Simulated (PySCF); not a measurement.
## Electronic structure of H7O4PSi2 (SMILES O=P(O)(O[SiH3])O[SiH3]) in real space

```tsv
atom	x (Å)	y (Å)	z (Å)
O	-0.4416	0.5292	-2.1530
P	0.0674	0.8310	-0.8017
O	-0.0149	2.3790	-0.3852
O	-0.7022	0.0658	0.3846
Si	-2.1397	-0.8259	0.2461
O	1.5800	0.4680	-0.4802
Si	2.2630	-0.5692	0.6673
H	-0.4322	2.8812	-1.0968
H	-1.9080	-2.0318	-0.5925
H	-2.4804	-1.2138	1.6398
H	-3.2076	0.0312	-0.3364
H	1.9986	-0.0488	2.0358
H	3.7193	-0.5747	0.3760
H	1.6917	-1.9357	0.5106
```

Geometry: PBE0-D3(BJ)/def2-SVP.

Theory: PySCF, PBE0/pcSseg-1, SCF density, gas phase, non-relativistic.

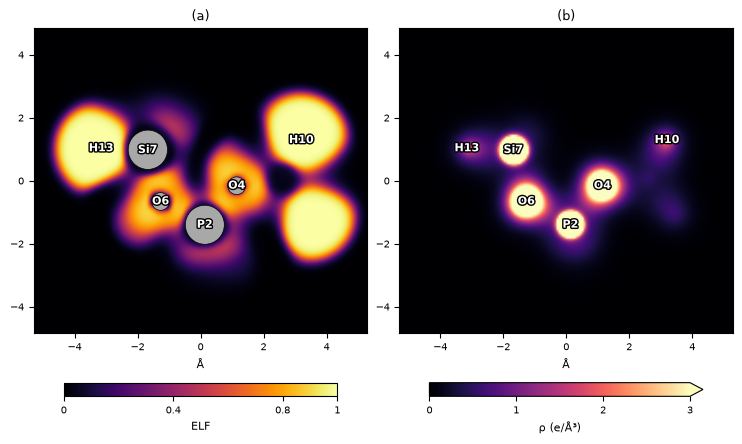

Figure 1. (a) ELF; (b) electron density on the plane of atoms P2, O6 and Si7. Grey discs cover the atomic cores in the ELF map.

Interpret the plot.

Atoms in the plane: P, O, Si and H. Si–O (1.69 Å): the density is about 0.98 e/Å³ at the midpoint; the ELF peaks at about 0.85 between the atoms, as expected for a shared but strongly polarised pair. P–O (1.59 Å): the density is about 1.5 e/Å³ at the midpoint; the ELF peaks at about 0.85 between the atoms: a polar covalent bond. Si–H (1.49 Å): ρ is about 0.82 e/Å³ halfway; the ELF climbs to about 1 towards the hydrogen, as it does in any bond to H. The ELF also peaks beside O6 and O4, away from the bonds: lone-pair regions.

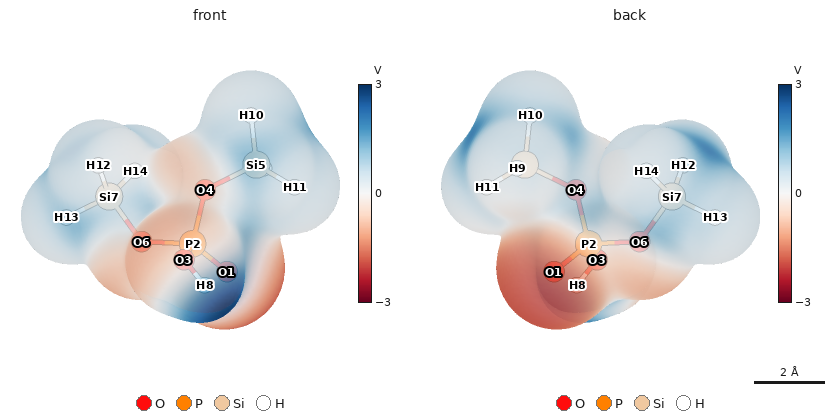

Figure 2. The molecular electrostatic potential painted on the density surface at 0.002 e/bohr³, seen from the front and from behind; red is negative and blue positive.

Describe the electrostatic potential map.

The most negative region (about −2.0 V) lies over O1, the most positive (about +2.7 V) over H8. O1 is a likely acceptor of a hydrogen bond.

What dipole moment does the calculation give?

Its dipole moment is 2.15 D.

Run time: the PBE0/pcSseg-1 NMR shielding run behind this (14 atoms in its input) took 42 s (wall time) on one thread of AMD EPYC 7R43, with a peak memory of 0.94 GiB. The host was shared, so the time is rough.
